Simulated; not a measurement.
# How bonds meet in 67SiO₂–13Li₂O–10Na₂O–10SrO (mol %) glass

A 67SiO₂–13Li₂O–10Na₂O–10SrO (mol %) glass at 2.57 g/cm³. 113 atoms were held at 4000 K as a melt, then quenched to 300 K at 25 K/ps, with the pair potential of Pedone and co-workers (2006). After that cell and atoms were relaxed with PBE, which took the density from 2.61 to 2.57 g/cm³.

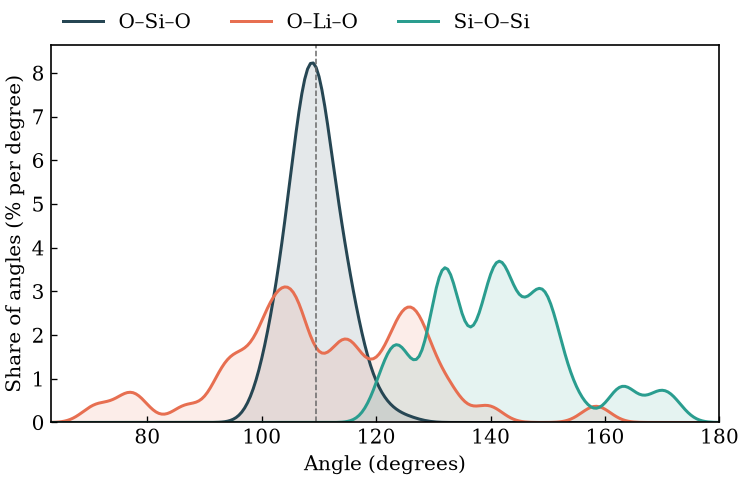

The O–Si–O angles average 109.4° with a standard deviation of 4.5°; every Si atom has four neighbours, and a regular tetrahedron has 109.5° (dashed). The O–Li–O angles average 110.8° with a standard deviation of 17.2°; 5 of the 10 Li atoms have four neighbours, 4 three and 1 two, counted to 2.5 Å. The Si–O–Si angles average 141.4° with a standard deviation of 12.2°. The curves are smoothed by 2.5°.

Unless a measurement is named, the values are calculated.

Cost of the run (cell relaxation, PBE, Na8Sr4Li10Si26O65, 113 atoms, k-mesh 1×1×1, cutoff 420 eV): 13 min of wall time on 4 threads of Intel Xeon Platinum 8275CL at 3.00GHz (Skylake/Cascade Lake), shared host.
